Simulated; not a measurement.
## Molecular dynamics of CH$_{8}$Sn (part 1 of 3)

System: CH$_{8}$Sn.
Method: RKS B3LYP/def2-mTZVP.

It belongs to a series of runs on one base structure; here: dynamics from the highest image of the converged band.

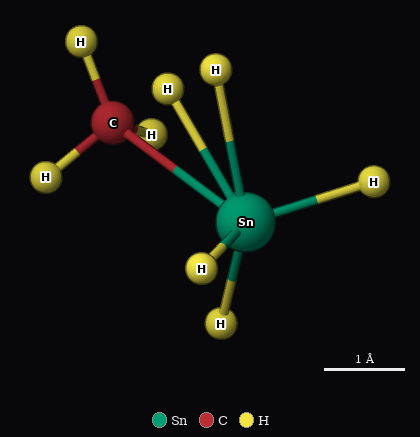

**Figure 1.** The structure as given in the input (ball-and-stick view, seen at a tilt). Sticks mark near contacts. Bond lengths as drawn: C–H 1.09 to 1.10 Å, C–Sn 2.49 Å and H–Sn 1.71 to 2.10 Å.

### Input
```yaml
crystal:
  periodic: [false, false, false]
  atoms:
    - { symbol: Sn, position_ang: [0.13764, 0.207281, -0.057266] }
    - { symbol: C, position_ang: [0.063274, 0.076645, 2.428465] }
    - { symbol: H, position_ang: [-1.016805, -0.046074, 2.512784] }
    - { symbol: H, position_ang: [0.570363, -0.880939, 2.549758] }
    - { symbol: H, position_ang: [0.390682, 0.738742, 3.23984] }
    - { symbol: H, position_ang: [1.644727, -0.170464, -0.776978] }
    - { symbol: H, position_ang: [-0.915857, 1.374304, -0.729728] }
    - { symbol: H, position_ang: [-0.76154, -1.298384, 0.040436] }
    - { symbol: H, position_ang: [1.125326, 1.806583, 0.86784] }
    - { symbol: H, position_ang: [0.672089, 1.069805, 1.610049] }
basis:
  gaussian: { orbitals: def2-mTZVP }
hamiltonian:
  xc: b3lyp
md:
  timestep: 0.5
  n_steps: 92
  ensemble: nve
  temperature: 100.0
  initial_velocities: maxwell_boltzmann
  seed: 4990
```

Run on 1 thread of Intel Xeon @ 2.50GHz (Skylake/Cascade Lake), 32 GiB of memory available, shared host.

Command:
```bash
dft run input.yaml --threads 1 --pin off --max-ram 2048MiB --backend cpu --events-out ev --progress --plain --runs-dir out
```

### The program's output
```
Engine: dft, x86_64-unknown-linux-gnu
Functional definition: B3LYP
  parameter a0 = 0.2
  parameter ax = 0.72
  parameter ac = 0.81
  exchange = (1 - a0 - ax)*slater_x + ax*b88_x + a0*exact_x
  correlation = (1 - ac)*vwn_rpa_c + ac*lyp_c
965 factors; integrals over basis functions are off by at most 5.8e-4 eV
mean field evaluation 1: about -6989.7965 eV, gradient 5.6e1 eV
mean field evaluation 2: about -6979.9713 eV, gradient 7.3e1 eV
mean field evaluation 4: about -6996.8592 eV, gradient 1.6e0 eV
mean field evaluation 8: about -6996.9088 eV, gradient 1.1e-1 eV
mean field evaluation 16: about -6996.9088 eV, gradient 7.6e-5 eV
mean field -6996.90884691 eV, -257.1316574488 hartree, gradient 7.6e-5 eV, S^2 0.000000; 0 other end points of the search recorded, 0 dependent functions left out
the calculation of the forces begins
reference -6996.90914028 eV, -257.1316682298 hartree; 18, 18 occupied and 61, 61 virtual orbitals, 965 factors
md step     0: t =     0.00 fs  T =   100.0 K  F+E_penalty+E_count = -6996.90884691 eV  E_kin = 0.103408 eV  conserved = -6996.80543891 eV  (25 SCF iters)
these checks for a lower state are left out or cut short: starts, cluster_reference, orbital_swaps, neighbouring_geometries, increment
965 factors; integrals over basis functions are off by at most 5.8e-4 eV
mean field -6996.90686216 eV, -257.1315845105 hartree, gradient 2.2e-5 eV, S^2 0.000000; 0 other end points of the search recorded, 0 dependent functions left out
the calculation of the forces begins
reference -6996.90715518 eV, -257.1315952789 hartree; 18, 18 occupied and 61, 61 virtual orbitals, 965 factors
md step     1: t =     0.50 fs  T =    98.1 K  F+E_penalty+E_count = -6996.90686216 eV  E_kin = 0.101448 eV  conserved = -6996.80541401 eV  (28 SCF iters)
[... from here on the SCF iterations and repeated set-up lines of each step are left out, up to the last step ...]
md step     2: t =     1.00 fs  T =    92.9 K  F+E_penalty+E_count = -6996.90139758 eV  E_kin = 0.096062 eV  conserved = -6996.80533532 eV  (29 SCF iters)
md step     3: t =     1.50 fs  T =    85.6 K  F+E_penalty+E_count = -6996.89371856 eV  E_kin = 0.088496 eV  conserved = -6996.80522227 eV  (29 SCF iters)
md step     4: t =     2.00 fs  T =    77.9 K  F+E_penalty+E_count = -6996.88563643 eV  E_kin = 0.080535 eV  conserved = -6996.80510106 eV  (29 SCF iters)
md step     5: t =     2.50 fs  T =    71.7 K  F+E_penalty+E_count = -6996.87910330 eV  E_kin = 0.074108 eV  conserved = -6996.80499489 eV  (29 SCF iters)
md step     6: t =     3.00 fs  T =    68.6 K  F+E_penalty+E_count = -6996.87585101 eV  E_kin = 0.070935 eV  conserved = -6996.80491605 eV  (29 SCF iters)
md step     7: t =     3.50 fs  T =    70.0 K  F+E_penalty+E_count = -6996.87720151 eV  E_kin = 0.072340 eV  conserved = -6996.80486172 eV  (29 SCF iters)
md step     8: t =     4.00 fs  T =    76.7 K  F+E_penalty+E_count = -6996.88411581 eV  E_kin = 0.079300 eV  conserved = -6996.80481555 eV  (29 SCF iters)
md step     9: t =     4.50 fs  T =    89.6 K  F+E_penalty+E_count = -6996.89745613 eV  E_kin = 0.092701 eV  conserved = -6996.80475540 eV  (29 SCF iters)
md step    10: t =     5.00 fs  T =   109.9 K  F+E_penalty+E_count = -6996.91834802 eV  E_kin = 0.113684 eV  conserved = -6996.80466378 eV  (29 SCF iters)
md step    11: t =     5.50 fs  T =   139.2 K  F+E_penalty+E_count = -6996.94848071 eV  E_kin = 0.143941 eV  conserved = -6996.80453983 eV  (29 SCF iters)
md step    12: t =     6.00 fs  T =   179.6 K  F+E_penalty+E_count = -6996.99016592 eV  E_kin = 0.185756 eV  conserved = -6996.80440992 eV  (29 SCF iters)
md step    13: t =     6.50 fs  T =   233.7 K  F+E_penalty+E_count = -6997.04599358 eV  E_kin = 0.241660 eV  conserved = -6996.80433403 eV  (28 SCF iters)
md step    14: t =     7.00 fs  T =   303.3 K  F+E_penalty+E_count = -6997.11800282 eV  E_kin = 0.313607 eV  conserved = -6996.80439621 eV  (28 SCF iters)
md step    15: t =     7.50 fs  T =   388.6 K  F+E_penalty+E_count = -6997.20653230 eV  E_kin = 0.401873 eV  conserved = -6996.80465964 eV  (29 SCF iters)
md step    16: t =     8.00 fs  T =   487.7 K  F+E_penalty+E_count = -6997.30941854 eV  E_kin = 0.504340 eV  conserved = -6996.80507901 eV  (28 SCF iters)
md step    17: t =     8.50 fs  T =   597.0 K  F+E_penalty+E_count = -6997.42276272 eV  E_kin = 0.617336 eV  conserved = -6996.80542684 eV  (26 SCF iters)
md step    18: t =     9.00 fs  T =   714.4 K  F+E_penalty+E_count = -6997.54411210 eV  E_kin = 0.738712 eV  conserved = -6996.80539994 eV  (29 SCF iters)
md step    19: t =     9.50 fs  T =   842.5 K  F+E_penalty+E_count = -6997.67622925 eV  E_kin = 0.871221 eV  conserved = -6996.80500822 eV  (29 SCF iters)
md step    20: t =    10.00 fs  T =   987.6 K  F+E_penalty+E_count = -6997.82605377 eV  E_kin = 1.021217 eV  conserved = -6996.80483649 eV  (28 SCF iters)
md step    21: t =    10.50 fs  T =  1151.3 K  F+E_penalty+E_count = -6997.99604772 eV  E_kin = 1.190575 eV  conserved = -6996.80547277 eV  (28 SCF iters)
md step    22: t =    11.00 fs  T =  1324.5 K  F+E_penalty+E_count = -6998.17626344 eV  E_kin = 1.369616 eV  conserved = -6996.80664779 eV  (28 SCF iters)
md step    23: t =    11.50 fs  T =  1490.1 K  F+E_penalty+E_count = -6998.34843947 eV  E_kin = 1.540932 eV  conserved = -6996.80750745 eV  (27 SCF iters)
md step    24: t =    12.00 fs  T =  1635.1 K  F+E_penalty+E_count = -6998.49842682 eV  E_kin = 1.690849 eV  conserved = -6996.80757751 eV  (28 SCF iters)
md step    25: t =    12.50 fs  T =  1756.8 K  F+E_penalty+E_count = -6998.62370356 eV  E_kin = 1.816676 eV  conserved = -6996.80702741 eV  (27 SCF iters)
md step    26: t =    13.00 fs  T =  1861.8 K  F+E_penalty+E_count = -6998.73149562 eV  E_kin = 1.925210 eV  conserved = -6996.80628516 eV  (28 SCF iters)
md step    27: t =    13.50 fs  T =  1960.0 K  F+E_penalty+E_count = -6998.83247579 eV  E_kin = 2.026771 eV  conserved = -6996.80570454 eV  (27 SCF iters)
md step    28: t =    14.00 fs  T =  2059.5 K  F+E_penalty+E_count = -6998.93512657 eV  E_kin = 2.129645 eV  conserved = -6996.80548135 eV  (26 SCF iters)
md step    29: t =    14.50 fs  T =  2163.0 K  F+E_penalty+E_count = -6999.04243535 eV  E_kin = 2.236751 eV  conserved = -6996.80568434 eV  (27 SCF iters)
md step    30: t =    15.00 fs  T =  2267.2 K  F+E_penalty+E_count = -6999.15074498 eV  E_kin = 2.344479 eV  conserved = -6996.80626549 eV  (27 SCF iters)
md step    31: t =    15.50 fs  T =  2363.1 K  F+E_penalty+E_count = -6999.25066671 eV  E_kin = 2.443650 eV  conserved = -6996.80701654 eV  (27 SCF iters)
md step    32: t =    16.00 fs  T =  2440.0 K  F+E_penalty+E_count = -6999.33065560 eV  E_kin = 2.523141 eV  conserved = -6996.80751467 eV  (27 SCF iters)
md step    33: t =    16.50 fs  T =  2491.6 K  F+E_penalty+E_count = -6999.38372661 eV  E_kin = 2.576483 eV  conserved = -6996.80724333 eV  (27 SCF iters)
md step    34: t =    17.00 fs  T =  2522.9 K  F+E_penalty+E_count = -6999.41494195 eV  E_kin = 2.608857 eV  conserved = -6996.80608523 eV  (27 SCF iters)
md step    35: t =    17.50 fs  T =  2550.4 K  F+E_penalty+E_count = -6999.44216702 eV  E_kin = 2.637313 eV  conserved = -6996.80485355 eV  (27 SCF iters)
md step    36: t =    18.00 fs  T =  2590.6 K  F+E_penalty+E_count = -6999.48355971 eV  E_kin = 2.678848 eV  conserved = -6996.80471145 eV  (25 SCF iters)
md step    37: t =    18.50 fs  T =  2645.2 K  F+E_penalty+E_count = -6999.54108108 eV  E_kin = 2.735386 eV  conserved = -6996.80569551 eV  (27 SCF iters)
md step    38: t =    19.00 fs  T =  2701.2 K  F+E_penalty+E_count = -6999.59994378 eV  E_kin = 2.793245 eV  conserved = -6996.80669900 eV  (27 SCF iters)
md step    39: t =    19.50 fs  T =  2743.8 K  F+E_penalty+E_count = -6999.64425461 eV  E_kin = 2.837333 eV  conserved = -6996.80692135 eV  (27 SCF iters)
md step    40: t =    20.00 fs  T =  2768.5 K  F+E_penalty+E_count = -6999.66931689 eV  E_kin = 2.862864 eV  conserved = -6996.80645278 eV  (27 SCF iters)
md step    41: t =    20.50 fs  T =  2780.8 K  F+E_penalty+E_count = -6999.68129348 eV  E_kin = 2.875536 eV  conserved = -6996.80575718 eV  (27 SCF iters)
md step    42: t =    21.00 fs  T =  2790.2 K  F+E_penalty+E_count = -6999.69052635 eV  E_kin = 2.885328 eV  conserved = -6996.80519847 eV  (27 SCF iters)
md step    43: t =    21.50 fs  T =  2805.1 K  F+E_penalty+E_count = -6999.70566796 eV  E_kin = 2.900715 eV  conserved = -6996.80495326 eV  (27 SCF iters)
md step    44: t =    22.00 fs  T =  2829.1 K  F+E_penalty+E_count = -6999.73056738 eV  E_kin = 2.925489 eV  conserved = -6996.80507862 eV  (27 SCF iters)
md step    45: t =    22.50 fs  T =  2860.2 K  F+E_penalty+E_count = -6999.76323834 eV  E_kin = 2.957696 eV  conserved = -6996.80554206 eV  (27 SCF iters)
md step    46: t =    23.00 fs  T =  2891.7 K  F+E_penalty+E_count = -6999.79645785 eV  E_kin = 2.990262 eV  conserved = -6996.80619547 eV  (27 SCF iters)
md step    47: t =    23.50 fs  T =  2914.4 K  F+E_penalty+E_count = -6999.82042296 eV  E_kin = 3.013723 eV  conserved = -6996.80669987 eV  (27 SCF iters)
md step    48: t =    24.00 fs  T =  2922.1 K  F+E_penalty+E_count = -6999.82825538 eV  E_kin = 3.021671 eV  conserved = -6996.80658424 eV  (27 SCF iters)
md step    49: t =    24.50 fs  T =  2917.8 K  F+E_penalty+E_count = -6999.82293182 eV  E_kin = 3.017272 eV  conserved = -6996.80565958 eV  (27 SCF iters)
md step    50: t =    25.00 fs  T =  2915.2 K  F+E_penalty+E_count = -6999.81914035 eV  E_kin = 3.014551 eV  conserved = -6996.80458933 eV  (27 SCF iters)
md step    51: t =    25.50 fs  T =  2928.6 K  F+E_penalty+E_count = -6999.83287727 eV  E_kin = 3.028381 eV  conserved = -6996.80449584 eV  (27 SCF iters)
md step    52: t =    26.00 fs  T =  2959.1 K  F+E_penalty+E_count = -6999.86544686 eV  E_kin = 3.059901 eV  conserved = -6996.80554540 eV  (27 SCF iters)
md step    53: t =    26.50 fs  T =  2992.5 K  F+E_penalty+E_count = -6999.90118838 eV  E_kin = 3.094506 eV  conserved = -6996.80668278 eV  (27 SCF iters)
md step    54: t =    27.00 fs  T =  3012.7 K  F+E_penalty+E_count = -6999.92240361 eV  E_kin = 3.115401 eV  conserved = -6996.80700269 eV  (27 SCF iters)
md step    55: t =    27.50 fs  T =  3013.8 K  F+E_penalty+E_count = -6999.92307060 eV  E_kin = 3.116560 eV  conserved = -6996.80651069 eV  (24 SCF iters)
md step    56: t =    28.00 fs  T =  3001.8 K  F+E_penalty+E_count = -6999.90975707 eV  E_kin = 3.104065 eV  conserved = -6996.80569164 eV  (27 SCF iters)
md step    57: t =    28.50 fs  T =  2987.9 K  F+E_penalty+E_count = -6999.89468673 eV  E_kin = 3.089696 eV  conserved = -6996.80499114 eV  (27 SCF iters)
md step    58: t =    29.00 fs  T =  2982.4 K  F+E_penalty+E_count = -6999.88868971 eV  E_kin = 3.084028 eV  conserved = -6996.80466171 eV  (27 SCF iters)
md step    59: t =    29.50 fs  T =  2990.2 K  F+E_penalty+E_count = -6999.89694865 eV  E_kin = 3.092158 eV  conserved = -6996.80479108 eV  (27 SCF iters)
md step    60: t =    30.00 fs  T =  3009.5 K  F+E_penalty+E_count = -6999.91738680 eV  E_kin = 3.112029 eV  conserved = -6996.80535798 eV  (27 SCF iters)
md step    61: t =    30.50 fs  T =  3031.6 K  F+E_penalty+E_count = -6999.94111825 eV  E_kin = 3.134919 eV  conserved = -6996.80619925 eV  (28 SCF iters)
md step    62: t =    31.00 fs  T =  3044.6 K  F+E_penalty+E_count = -6999.95532522 eV  E_kin = 3.148380 eV  conserved = -6996.80694505 eV  (28 SCF iters)
md step    63: t =    31.50 fs  T =  3038.7 K  F+E_penalty+E_count = -6999.94929018 eV  E_kin = 3.142225 eV  conserved = -6996.80706553 eV  (27 SCF iters)
md step    64: t =    32.00 fs  T =  3013.3 K  F+E_penalty+E_count = -6999.92230603 eV  E_kin = 3.116041 eV  conserved = -6996.80626486 eV  (27 SCF iters)
md step    65: t =    32.50 fs  T =  2980.6 K  F+E_penalty+E_count = -6999.88729184 eV  E_kin = 3.082221 eV  conserved = -6996.80507094 eV  (27 SCF iters)
md step    66: t =    33.00 fs  T =  2956.8 K  F+E_penalty+E_count = -6999.86222503 eV  E_kin = 3.057575 eV  conserved = -6996.80465031 eV  (27 SCF iters)
md step    67: t =    33.50 fs  T =  2947.5 K  F+E_penalty+E_count = -6999.85335144 eV  E_kin = 3.047924 eV  conserved = -6996.80542743 eV  (27 SCF iters)
md step    68: t =    34.00 fs  T =  2942.5 K  F+E_penalty+E_count = -6999.84925066 eV  E_kin = 3.042744 eV  conserved = -6996.80650677 eV  (27 SCF iters)
md step    69: t =    34.50 fs  T =  2926.7 K  F+E_penalty+E_count = -6999.83335241 eV  E_kin = 3.026438 eV  conserved = -6996.80691452 eV  (27 SCF iters)
md step    70: t =    35.00 fs  T =  2893.3 K  F+E_penalty+E_count = -6999.79841079 eV  E_kin = 2.991865 eV  conserved = -6996.80654604 eV  (27 SCF iters)
md step    71: t =    35.50 fs  T =  2846.2 K  F+E_penalty+E_count = -6999.74904599 eV  E_kin = 2.943205 eV  conserved = -6996.80584116 eV  (28 SCF iters)
md step    72: t =    36.00 fs  T =  2795.2 K  F+E_penalty+E_count = -6999.69565779 eV  E_kin = 2.890432 eV  conserved = -6996.80522594 eV  (28 SCF iters)
md step    73: t =    36.50 fs  T =  2749.2 K  F+E_penalty+E_count = -6999.64777012 eV  E_kin = 2.842847 eV  conserved = -6996.80492318 eV  (25 SCF iters)
md step    74: t =    37.00 fs  T =  2712.8 K  F+E_penalty+E_count = -6999.61020839 eV  E_kin = 2.805210 eV  conserved = -6996.80499805 eV  (28 SCF iters)
md step    75: t =    37.50 fs  T =  2684.9 K  F+E_penalty+E_count = -6999.58184282 eV  E_kin = 2.776421 eV  conserved = -6996.80542221 eV  (27 SCF iters)
md step    76: t =    38.00 fs  T =  2659.4 K  F+E_penalty+E_count = -6999.55608636 eV  E_kin = 2.750023 eV  conserved = -6996.80606337 eV  (27 SCF iters)
md step    77: t =    38.50 fs  T =  2627.1 K  F+E_penalty+E_count = -6999.52324689 eV  E_kin = 2.716621 eV  conserved = -6996.80662549 eV  (27 SCF iters)
md step    78: t =    39.00 fs  T =  2580.9 K  F+E_penalty+E_count = -6999.47545419 eV  E_kin = 2.668806 eV  conserved = -6996.80664861 eV  (27 SCF iters)
md step    79: t =    39.50 fs  T =  2521.8 K  F+E_penalty+E_count = -6999.41361192 eV  E_kin = 2.607794 eV  conserved = -6996.80581756 eV  (28 SCF iters)
md step    80: t =    40.00 fs  T =  2462.9 K  F+E_penalty+E_count = -6999.35133927 eV  E_kin = 2.546786 eV  conserved = -6996.80455322 eV  (27 SCF iters)
md step    81: t =    40.50 fs  T =  2421.3 K  F+E_penalty+E_count = -6999.30784051 eV  E_kin = 2.503835 eV  conserved = -6996.80400519 eV  (28 SCF iters)
md step    82: t =    41.00 fs  T =  2404.5 K  F+E_penalty+E_count = -6999.29120429 eV  E_kin = 2.486438 eV  conserved = -6996.80476658 eV  (22 SCF iters)
md step    83: t =    41.50 fs  T =  2402.3 K  F+E_penalty+E_count = -6999.29016329 eV  E_kin = 2.484130 eV  conserved = -6996.80603338 eV  (27 SCF iters)
md step    84: t =    42.00 fs  T =  2397.0 K  F+E_penalty+E_count = -6999.28536802 eV  E_kin = 2.478679 eV  conserved = -6996.80668911 eV  (27 SCF iters)
md step    85: t =    42.50 fs  T =  2378.3 K  F+E_penalty+E_count = -6999.26581380 eV  E_kin = 2.459361 eV  conserved = -6996.80645266 eV  (27 SCF iters)
md step    86: t =    43.00 fs  T =  2348.2 K  F+E_penalty+E_count = -6999.23399072 eV  E_kin = 2.428278 eV  conserved = -6996.80571299 eV  (27 SCF iters)
md step    87: t =    43.50 fs  T =  2316.8 K  F+E_penalty+E_count = -6999.20069873 eV  E_kin = 2.395754 eV  conserved = -6996.80494436 eV  (27 SCF iters)
md step    88: t =    44.00 fs  T =  2295.1 K  F+E_penalty+E_count = -6999.17774382 eV  E_kin = 2.373293 eV  conserved = -6996.80445062 eV  (21 SCF iters)
md step    89: t =    44.50 fs  T =  2290.4 K  F+E_penalty+E_count = -6999.17286923 eV  E_kin = 2.368496 eV  conserved = -6996.80437332 eV  (21 SCF iters)
md step    90: t =    45.00 fs  T =  2304.0 K  F+E_penalty+E_count = -6999.18727525 eV  E_kin = 2.382534 eV  conserved = -6996.80474096 eV  (27 SCF iters)
md step    91: t =    45.50 fs  T =  2330.3 K  F+E_penalty+E_count = -6999.21517535 eV  E_kin = 2.409717 eV  conserved = -6996.80545819 eV  (27 SCF iters)
these checks for a lower state are left out or cut short: starts, cluster_reference, orbital_swaps, neighbouring_geometries, increment
965 factors; integrals over basis functions are off by at most 1.8e-3 eV
mean field -6999.24555196 eV, -257.2175297757 hartree, gradient 2.3e-5 eV, S^2 0.000000; 0 other end points of the search recorded, 0 dependent functions left out
the calculation of the forces begins
reference -6999.24592277 eV, -257.2175434024 hartree; 18, 18 occupied and 61, 61 virtual orbitals, 965 factors
965 factors; integrals over basis functions are off by at most 1.8e-3 eV
mean field evaluation 736: about -6999.2456 eV, gradient 4.2e-3 eV
mean field -6999.24555196 eV, -257.2175297757 hartree, gradient 2.3e-5 eV, S^2 0.000000; 1 other end points of the search recorded, 0 dependent functions left out
the calculation of the forces begins
reference -6999.24592277 eV, -257.2175434024 hartree; 18, 18 occupied and 61, 61 virtual orbitals, 965 factors
md step    92: t =    46.00 fs  T =  2358.9 K  F+E_penalty+E_count = -6999.24555196 eV  E_kin = 2.439311 eV  conserved = -6996.80624093 eV  (24 SCF iters)
```

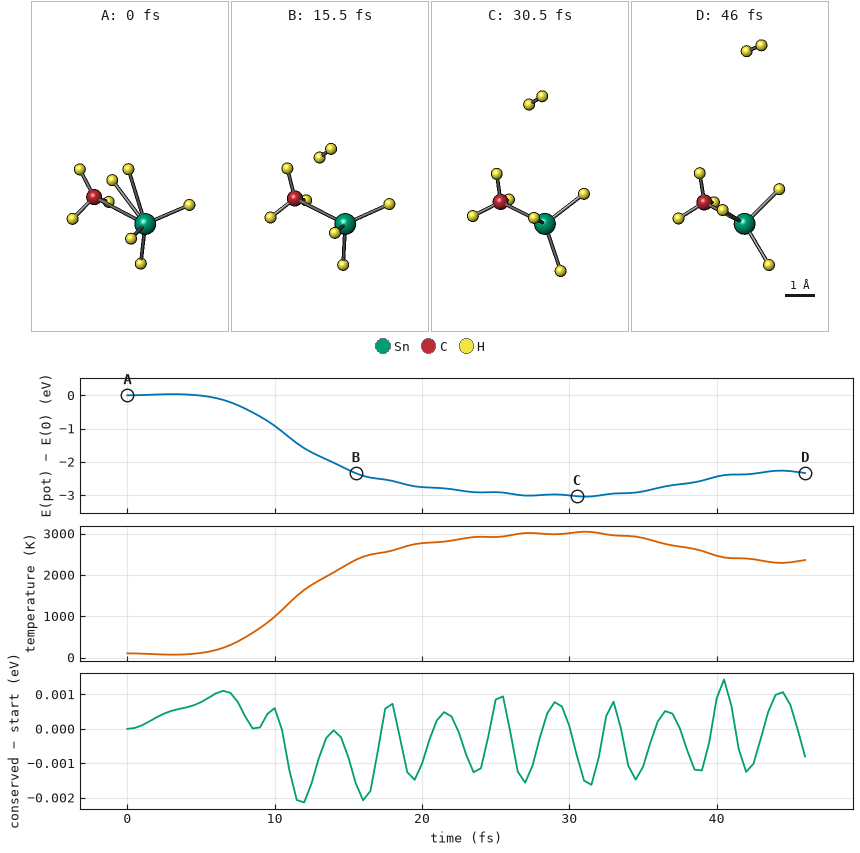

**Figure 2.** Frames of the molecular dynamics (ball-and-stick, seen at a tilt) above the curves, on which the letters mark them. The trajectory kept here has 93 frames over 46 fs. The temperature starts at 100 K, ranges from 69 to 3045 K and averages 2747 K over the second half. The potential energy ends 2.337 eV below its first value. The conserved quantity stays within 0.0036 eV. After an unweighted best fit of the last frame on the first, the root-mean-square displacement is 2.15 Å, and H10 has moved furthest (4.34 Å).

The B3LYP/def2-mTZVP dynamics run behind this (10 atoms in its input) took 6.7 min on one thread of Intel Xeon Platinum 8259CL (Skylake/Cascade Lake). The machine was shared, so the time is rough. The program was a development build.
